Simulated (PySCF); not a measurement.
# C₄H₄F₂O₃: runs on many settings, part 2 of 2

PySCF 2.14.0. Atoms count from 0. Earlier steps stand in the parts before.

## Step 4: Spin-spin couplings: PBE0/def2-SVP

The job: settings as JSON, then the geometry in Å.

```
{"job": {"kind": "j", "xc": "PBE0", "basis": "def2-SVP"}, "charge": 0, "multiplicity": 1}
C     -0.784587     1.722821    -0.502315
C     -0.208446     0.616485    -0.040304
O      1.133381     0.640962     0.276829
C      1.848120    -0.519529     0.303226
F      3.141233    -0.164606     0.307989
F      1.651965    -1.241786    -0.824735
C     -0.983803    -0.625830     0.241111
O     -0.615753    -1.514898     0.966790
O     -2.162401    -0.638355    -0.379288
H     -1.836500     1.742687    -0.713755
H     -0.206175     2.615587    -0.656314
H      1.659510    -1.176909     1.167418
H     -2.640931    -1.456143    -0.164379
```

With the program's defaults for keys left out, this is: PBE0/def2-SVP indirect spin-spin coupling, non-relativistic, gas phase.

The program printed:

```text
coarse grid: 12256 points
cycle   1  E = -578.7691325879  dE =  1.721e+00  |g| = 1.225e+00  |ddm| = 4.003e+00
cycle   2  E = -578.2950104396  dE =  4.741e-01  |g| = 2.022e+00  |ddm| = 2.648e+00
cycle   3  E = -579.0239849408  dE = -7.290e-01  |g| = 3.299e-01  |ddm| = 1.887e+00
cycle   4  E = -579.0436888105  dE = -1.970e-02  |g| = 9.876e-02  |ddm| = 3.466e-01
cycle   5  E = -579.0453296091  dE = -1.641e-03  |g| = 2.767e-02  |ddm| = 9.377e-02
cycle   6  E = -579.0454916003  dE = -1.620e-04  |g| = 9.828e-03  |ddm| = 3.286e-02
cycle   7  E = -579.0455126876  dE = -2.109e-05  |g| = 2.550e-03  |ddm| = 1.027e-02
cycle   8  E = -579.0455141946  dE = -1.507e-06  |g| = 6.253e-04  |ddm| = 2.618e-03
final grid: 123152 points
cycle   9  E = -579.1416170098  dE = -2.437e-05  |g| = 1.253e-02  |ddm| = 2.878e-02
cycle  10  E = -579.1415687422  dE =  4.827e-05  |g| = 2.025e-02  |ddm| = 2.580e-02
cycle  11  E = -579.1416456309  dE = -7.689e-05  |g| = 2.683e-03  |ddm| = 1.731e-02
cycle  12  E = -579.1416470124  dE = -1.381e-06  |g| = 2.889e-04  |ddm| = 2.316e-03
cycle  13  E = -579.1416470258  dE = -1.341e-08  |g| = 1.304e-04  |ddm| = 3.541e-04
cycle  14  E = -579.1416470290  dE = -3.237e-09  |g| = 4.084e-05  |ddm| = 1.343e-04
cycle  15  E = -579.1416470293  dE = -2.601e-10  |g| = 1.122e-05  |ddm| = 3.472e-05
converged SCF energy = -579.1416470293

Indirect spin-spin couplings (Hz)
  i      j    bonds     total        FC       PSO       DSO        SD
  0 C    4 F    4     -1.248    -1.576     0.518    -0.265     0.074
  0 C    9 H    1    229.434   228.828    -0.174     0.780         -
  0 C   10 H    1    224.635   224.004    -0.121     0.751         -
  0 C   11 H    4      1.109     1.213     0.265    -0.369         -
  0 C   12 H    4     -0.433    -0.264     0.399    -0.567         -
  1 C    4 F    3     18.752    17.693     0.629    -0.359     0.788
  1 C    5 F    3      2.935     3.199    -0.151     0.210    -0.323
  1 C    9 H    2     -1.969    -0.328    -1.437    -0.204         -
  1 C   10 H    2    -12.326   -10.609    -1.473    -0.244         -
  1 C   11 H    3     -1.042    -0.942    -0.085    -0.015         -
  1 C   12 H    3     10.872    11.129     0.373    -0.630         -
  2 O    4 F    2   -120.471  -122.033     2.564    -0.069    -0.933
  2 O    5 F    2    -35.508   -31.797     0.581    -0.024    -4.268
  2 O    9 H    3    -11.897   -12.223     0.094     0.231         -
  2 O   10 H    3     -4.026    -4.213     0.304    -0.117         -
  2 O   11 H    2     -8.417    -8.661     0.217     0.026         -
  3 C    4 F    1   -384.188  -372.308   -21.550     1.303     8.367
  3 C    5 F    1   -413.077  -402.852   -20.207     1.371     8.611
  3 C    9 H    4      1.012     1.115     0.221    -0.324         -
  3 C   10 H    4     -0.504    -0.444     0.168    -0.228         -
  3 C   11 H    1    294.251   293.203    -0.762     1.810         -
  4 F    5 F    2    429.596   336.375    39.497    -0.258    53.983
  4 F    6 C    4      2.901     3.082     0.079    -0.241    -0.020
  4 F    7 O    5     -4.716    -4.339    -0.441     0.114    -0.049
  4 F    8 O    5     -2.156    -2.249    -0.086     0.159     0.019
  4 F    9 H    5      1.246     1.529     0.876    -1.202     0.043
  4 F   10 H    5      0.720     0.860     0.401    -0.500    -0.041
  4 F   11 H    2     90.627    95.089    -0.759    -0.590    -3.112
  4 F   12 H    6     -0.160     0.243     0.821    -1.230     0.006
  5 F    6 C    4      1.784     1.664    -0.154     0.311    -0.038
  5 F    7 O    5     -3.485    -3.370     0.188    -0.098    -0.207
  5 F    8 O    5      0.611     0.633    -0.011     0.036    -0.047
  5 F    9 H    5     -0.312    -0.017     0.448    -0.828     0.084
  5 F   11 H    2     95.151    99.640    -0.981    -0.300    -3.208
  5 F   12 H    6     -0.206     0.004     0.416    -0.650     0.024
  6 C    9 H    3      5.114     5.082    -0.167     0.199         -
  6 C   10 H    3     10.000    10.082     0.246    -0.329         -
  6 C   12 H    2     -3.874    -2.389    -1.068    -0.417         -
  7 O    9 H    4      1.203     1.117    -0.114     0.200         -
  7 O   10 H    4      0.488     0.501    -0.240     0.227         -
  7 O   11 H    5      0.191     0.136     0.424    -0.369         -
  7 O   12 H    3      1.851    -0.410     2.264    -0.003         -
  8 O    9 H    4     -0.172    -0.146     0.216    -0.242         -
  8 O   10 H    4     -0.238    -0.285    -0.128     0.176         -
  8 O   12 H    1    -95.527   -86.352    -8.725    -0.451         -
  9 H   10 H    2     -6.857    -6.091     2.581    -3.347         -
  9 H   11 H    5     -0.603    -0.148     0.868    -1.323         -
  9 H   12 H    5     -0.540     0.041     1.322    -1.904         -
 10 H   11 H    5     -0.658    -0.214     0.931    -1.374         -
 10 H   12 H    5     -0.614     0.074     1.455    -2.143         -
 11 H   12 H    6     -0.315     0.006     0.623    -0.944         -
```

Wall time 21 s (1 thread of Arm Neoverse V1, shared host); peak memory 0.76 GiB.

This basis has no tight s functions, so the Fermi-contact terms are rough.

Beyond four bonds or across contacts, the largest of 1 Hz or more: F4–O7 -4.7 Hz, F5–O7 -3.5 Hz, F4–O8 -2.2 Hz, F4–H9 1.2 Hz.

Couplings of 1 Hz or more over one to four bonds, nine at most for each number, with means over like pairs (isotopes 13C, 19F, 1H, 17O):

```tsv
pair	bonds	J (Hz)	Fermi contact (Hz)	dihedral (°)
C3–F4	1	-398.6	-387.6	–
C3–H11	1	294.3	293.2	–
C0–H9	1	229.4	228.8	–
C0–H10	1	224.6	224.0	–
O8–H12	1	-95.5	-86.4	–
F4–F5	2	429.6	336.4	–
F4–H11	2	92.9	97.4	–
O2–F4	2	-78.0	-76.9	–
C1–H10	2	-12.3	-10.6	–
O2–H11	2	-8.4	-8.7	–
H9–H10	2	-6.9	-6.1	–
C6–H12	2	-3.9	-2.4	–
C1–H9	2	-2.0	-0.3	–
O2–H9	3	-11.9	-12.2	-177
C1–H12	3	10.9	11.1	-179
C1–F4	3	10.8	10.4	–
C6–H10	3	10.0	10.1	177
C6–H9	3	5.1	5.1	-2
O2–H10	3	-4.0	-4.2	2
O7–H12	3	1.9	-0.4	-1
C1–H11	3	-1.0	-0.9	-74
F4–C6	4	2.3	2.4	–
O7–H9	4	1.2	1.1	–
C0–H11	4	1.1	1.2	–
C3–H9	4	1.0	1.1	–
```

Means hide unlike values in this fixed geometry: O2–F4 from -120.5 to -35.5 Hz; C1–F4 from 2.9 to 18.8 Hz. They hold only if the pairs exchange fast.

The spin-dipole term was solved for some atoms only; pairs without it lack that part.

The response was solved for the nuclei of F, H alone, so couplings that need other nuclei can be missing.

Quadrupole couplings from the field gradients of the same density:

```tsv
atom	isotope	eQq/h (MHz)	η
O2	17O	-10.9	0.73
O8	17O	-9.483	0.46
O7	17O	9.044	0.06
```

Joined with the shifts from before (PBE0/pcSseg-1, scaled to CDCl3 for protons on carbon, raw for the others), the couplings predict the line list below for 400 MHz.

¹H NMR δ 7.49 (t, J = 92.9 Hz, 1H), 6.35 (br s, 1H), 5.99 (d, J = 6.9 Hz, 1H), 5.74 (d, J = 6.9 Hz, 1H).

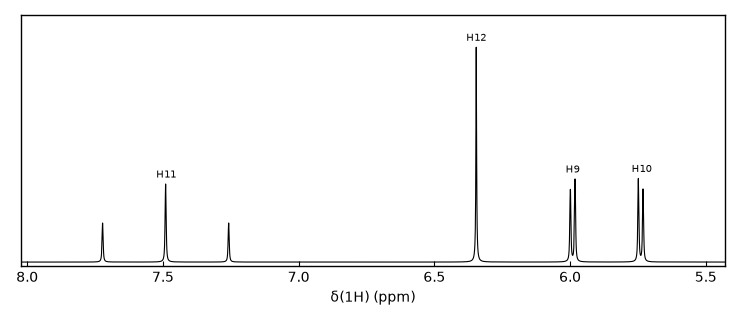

Simulated proton spectrum at 400 MHz, by exact diagonalisation of each spin system; lines 1.2 Hz wide, exchangeable protons uncoupled.

## Step 5: Shielding tensors: PBE/pcSseg-1

Same as in step 4 but for these lines:

```diff
@@ -1,2 +1,2 @@
-{"job": {"kind": "j", "xc": "PBE0", "basis": "def2-SVP"}, "charge": 0, "multiplicity": 1}
+{"job": {"kind": "nmr", "xc": "PBE", "basis": "pcSseg-1", "pop": false}, "charge": 0, "multiplicity": 1}
 C     -0.784587     1.722821    -0.502315
```

Level: GIAO PBE/pcSseg-1 NMR shielding, non-relativistic, gas phase.

The program printed:

```text
coarse grid: 12256 points
cycle   1  E = -579.1095887526  dE =  1.638e+00  |g| = 1.319e+00  |ddm| = 3.367e+00
cycle   2  E = -577.9586058631  dE =  1.151e+00  |g| = 2.799e+00  |ddm| = 2.825e+00
cycle   3  E = -579.3231363711  dE = -1.365e+00  |g| = 6.451e-01  |ddm| = 2.306e+00
cycle   4  E = -579.3993849115  dE = -7.625e-02  |g| = 1.860e-01  |ddm| = 5.307e-01
cycle   5  E = -579.4037558643  dE = -4.371e-03  |g| = 8.943e-02  |ddm| = 1.679e-01
cycle   6  E = -579.4053672597  dE = -1.611e-03  |g| = 3.783e-02  |ddm| = 9.701e-02
cycle   7  E = -579.4057089305  dE = -3.417e-04  |g| = 9.958e-03  |ddm| = 3.434e-02
cycle   8  E = -579.4057305954  dE = -2.166e-05  |g| = 3.444e-03  |ddm| = 9.199e-03
cycle   9  E = -579.4057329620  dE = -2.367e-06  |g| = 7.109e-04  |ddm| = 2.712e-03
final grid: 123152 points
cycle  10  E = -579.5355107026  dE = -1.441e-05  |g| = 2.261e-02  |ddm| = 3.366e-02
cycle  11  E = -579.5351056690  dE =  4.050e-04  |g| = 5.138e-02  |ddm| = 4.613e-02
cycle  12  E = -579.5355808177  dE = -4.751e-04  |g| = 1.026e-02  |ddm| = 3.783e-02
cycle  13  E = -579.5356021796  dE = -2.136e-05  |g| = 1.033e-03  |ddm| = 7.001e-03
cycle  14  E = -579.5356023509  dE = -1.713e-07  |g| = 4.836e-04  |ddm| = 1.039e-03
cycle  15  E = -579.5356023889  dE = -3.800e-08  |g| = 1.564e-04  |ddm| = 3.463e-04
cycle  16  E = -579.5356023927  dE = -3.833e-09  |g| = 4.563e-05  |ddm| = 1.169e-04
cycle  17  E = -579.5356023931  dE = -4.425e-10  |g| = 2.090e-05  |ddm| = 5.191e-05
converged SCF energy = -579.5356023931

GIAO shielding tensors (ppm)
atom      isotropic    diamagn.    paramagn.     s11        s22        s33       span
  0 C       68.343     253.454    -185.111    -33.480     79.280    159.229    192.709
  1 C       29.255     254.168    -224.914    -65.267     63.578     89.454    154.721
  2 O      145.559     399.023    -253.465    107.787    142.967    185.922     78.134
  3 C       55.925     238.332    -182.408     37.453     61.131     69.190     31.736
  4 F      260.444     468.159    -207.715    175.697    275.570    330.064    154.367
  5 F      246.972     475.346    -228.374    166.651    243.150    331.116    164.464
  6 C       18.606     251.626    -233.019    -77.568     61.651     71.736    149.304
  7 O      -87.980     403.963    -491.943   -302.612   -224.906    263.577    566.188
  8 O      121.877     391.131    -269.254    -19.726    145.505    239.853    259.579
  9 H       25.580      30.302      -4.722     23.172     24.137     29.430      6.258
 10 H       25.907      29.660      -3.754     23.008     24.691     30.021      7.014
 11 H       23.499      28.261      -4.761     18.949     24.310     27.239      8.290
 12 H       25.535      30.353      -4.818     20.302     23.264     33.039     12.736
```

Run time: 30 s. Hardware: 1 thread of Arm Neoverse V1, shared host.

This run: δ C6 164.0, C1 153.4, C3 126.7, C0 114.3, H11 8.14, H12 6.11 ppm.

## Step 6: Ultraviolet spectrum: BP86/3-21G in water

Same as in step 5 but for these lines:

```diff
@@ -1,2 +1,2 @@
-{"job": {"kind": "nmr", "xc": "PBE", "basis": "pcSseg-1", "pop": false}, "charge": 0, "multiplicity": 1}
+{"job": {"kind": "uv", "xc": "BP86", "basis": "3-21G", "solvent": "water", "nstates": 6, "ntriplets": 5, "tda": false}, "charge": 0, "multiplicity": 1}
 C     -0.784587     1.722821    -0.502315
```

With the program's defaults for keys left out, this is: TDDFT BP86/3-21G, vertical, IEF-PCM water (non-equilibrium linear response), core orbitals frozen in the response.

The program printed:

```text
coarse grid: 12256 points
cycle   1  E = -576.5571184101  dE =  1.520e+00  |g| = 1.285e+00  |ddm| = 3.935e+00
cycle   2  E = -575.5425604327  dE =  1.015e+00  |g| = 2.624e+00  |ddm| = 3.579e+00
cycle   3  E = -576.7998109991  dE = -1.257e+00  |g| = 5.661e-01  |ddm| = 2.816e+00
cycle   4  E = -576.8591165809  dE = -5.931e-02  |g| = 1.514e-01  |ddm| = 5.804e-01
cycle   5  E = -576.8625501897  dE = -3.434e-03  |g| = 5.775e-02  |ddm| = 1.596e-01
cycle   6  E = -576.8632359386  dE = -6.857e-04  |g| = 2.420e-02  |ddm| = 7.572e-02
cycle   7  E = -576.8633722929  dE = -1.364e-04  |g| = 6.171e-03  |ddm| = 2.515e-02
cycle   8  E = -576.8633801243  dE = -7.831e-06  |g| = 2.449e-03  |ddm| = 7.073e-03
final grid: 123152 points
cycle   9  E = -576.9880965165  dE = -2.347e-05  |g| = 1.025e-02  |ddm| = 2.157e-02
cycle  10  E = -576.9879730197  dE =  1.235e-04  |g| = 2.628e-02  |ddm| = 3.304e-02
cycle  11  E = -576.9881157639  dE = -1.427e-04  |g| = 3.301e-03  |ddm| = 2.500e-02
cycle  12  E = -576.9881178460  dE = -2.082e-06  |g| = 5.799e-04  |ddm| = 2.900e-03
cycle  13  E = -576.9881179039  dE = -5.791e-08  |g| = 2.282e-04  |ddm| = 6.856e-04
cycle  14  E = -576.9881179087  dE = -4.714e-09  |g| = 8.441e-05  |ddm| = 2.683e-04
cycle  15  E = -576.9881179151  dE = -6.408e-09  |g| = 1.669e-05  |ddm| = 8.919e-05
cycle  16  E = -576.9881179151  dE = -5.844e-11  |g| = 3.327e-06  |ddm| = 1.775e-05
converged SCF energy = -576.9881179151

Static polarisability (au): isotropic 56.976, principal 25.736 60.306 84.886

Singlet excitations
state   eV       nm        f      main configurations
  1   4.5497    272.5   0.01227   H-1->L 0.50, H->L 0.49
  2   5.2692    235.3   0.12681   H-1->L 0.46, H->L 0.42
  3   6.0928    203.5   0.01053   H-3->L 0.94
  4   6.3463    195.4   0.03435   H-2->L 0.82
  5   6.6447    186.6   0.00925   H-4->L 0.95
  6   6.8850    180.1   0.00191   H-5->L 0.90

Triplet excitations (Tamm-Dancoff, eV): 3.5413 4.2571 5.0429 5.9499 6.5307
```

Wall time 9.3 s (1 thread of Arm Neoverse V1, shared host).

In short: HOMO -6.13 eV, LUMO -2.03 eV; lowest singlet 4.55 eV.

## Step 7: Comparing the runs: NMR shifts

Shifts (ppm) of some atoms, chosen among heavy atoms and hydrogens apart, means over like atoms, with basis size and wall time:

```tsv
run	C3	C0	H11	H12	O8	O2	F4	functions	time
PBE0/pcSseg-1	122.1	119.0	7.83	6.35	201.7	169.2	-101.2	173	22 s
PBE/pcSseg-1	126.7	114.3	8.14	6.11	214.4	190.8	-116.0	173	30 s
```

## Step 8: Comparing the runs: electronic excitations

Excitations and ground-state properties, with basis size and wall time:

```tsv
run	lowest singlet (eV)	brightest (eV)	f	gap (eV)	α (Å³)	μ (D)	functions	time
PBE0/def2-SVPD	5.03	5.67	0.192	6.15	9.36	3.25	227	41 s
BP86/3-21G in water	4.55	5.27	0.127	4.10	8.44	3.57	89	9.3 s
```

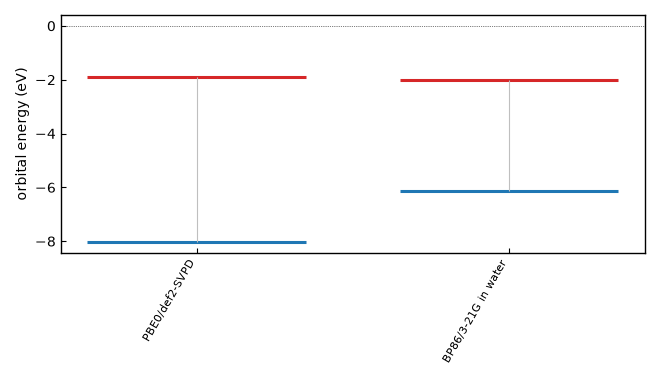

HOMO (blue) and LUMO (red) run by run.

## Step 9: Results

What follows sums up all 2 parts.

| quantity | value |
| --- | --- |
| ¹³C shifts against TMS (PBE0/pcSseg-1) | 167.9, 154.0, 122.1, 119.0 ppm |
| ¹H shifts against TMS (PBE0/pcSseg-1) | 7.83, 6.35, 6.24, 5.97 ppm |
| ¹⁷O shifts against H2O (PBE0/pcSseg-1) | 425.8, 201.7, 169.2 ppm |
| ¹⁹F shifts against CFCl3 (PBE0/pcSseg-1, means over atoms taken as alike) | -101.2 ppm |
| lowest singlet (PBE0/def2-SVPD) | 5.03 eV (246 nm), f = 0.019 |
| brightest single state of those computed | state 2, 5.67 eV, f = 0.192 |
| lowest triplet | 3.47 eV |
| largest coupling of the table (PBE0/def2-SVP) | ²J(F,F) F4–F5, 429.6 Hz |
| range of the shift of O2 | 169.2 to 190.8 ppm |
| range of the lowest singlet | 4.55 to 5.03 eV |

In words: Single values in the summary come from the first sound run of each kind (PBE0/pcSseg-1; PBE0/def2-SVPD; PBE0/def2-SVP), which need not be the best level. H11 (hydrogen on an sp3 CH bonded to 2 F and O) lies farthest downfield among hydrogen, at 7.83 ppm; its carbon carries F and O, hence the downfield position. The first singlet state (HOMO−1→LUMO 0.73, HOMO→LUMO 0.24) lies at 5.03 eV and is weak; of the 6 states computed, the strongest absorption comes from state 2 at 5.67 eV. The lowest triplet lies 1.56 eV below the lowest singlet (triplets in Tamm-Dancoff, singlets in full TDDFT). Of the pairs tabulated at PBE0/def2-SVP, F4–F5 couples most strongly (429.6 Hz; Fermi contact 336.4 Hz). Couplings across rotatable bonds belong to this one conformer; where others are populated, the observed values are averages. Density functionals describe couplings to fluorine poorly, F–F couplings above all, so those rows are rough. The acid proton is that of the lone molecule; in solution hydrogen bonds move it to about 10 to 13 ppm. Couplings from bases without tight functions are rough.
